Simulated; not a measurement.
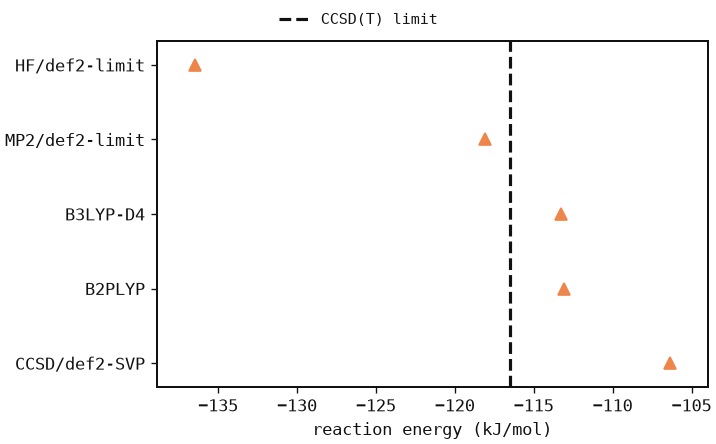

Electronic reaction energy of CdSiNH₅O ([NH2][Cd][O][SiH3]) + HBr (Br) → CdNH₂Br ([NH2][Cd][Br]) + SiH₄O (O[SiH3]) (SMILES in brackets) at several levels (functionals in def2-TZVPP unless a basis is named), isolated molecules at PBE0-D4 triple-zeta geometries, minima by their frequencies, no zero-point or thermal terms. The line is frozen-core CCSD(T) at the basis limit (MP2 extrapolated from triple and quadruple zeta, plus CCSD(T) less MP2 in a smaller set). B2PLYP holds a correlation term that converges slowly with the basis, so part of the distance to the limit is basis error. No dispersion term is added to B2PLYP. The distance of CCSD/def2-SVP to the limit includes basis error. Core potentials past Kr. The limit lies 9.5 kJ/mol from CCSD(T)/def2-TZVPP, so the line itself is uncertain by a part of that.

What range do the values span, the line included?

From −136.5 kJ/mol (HF/def2-limit) to −106.4 kJ/mol (CCSD/def2-SVP).

Give the values.

```
         level  kJ/mol  less CCSD(T) limit
 HF/def2-limit  −136.5               −20.0
MP2/def2-limit  −118.1                −1.6
      B3LYP-D4  −113.3                 3.2
        B2PLYP  −113.1                 3.4
 CCSD/def2-SVP  −106.4                10.1
 CCSD(T) limit  −116.5                 0.0
```

Caveats: no scalar relativity up to krypton; outer-core shells are correlated without core-valence functions, which makes the correlated values less sure; one conformer of each flexible molecule.
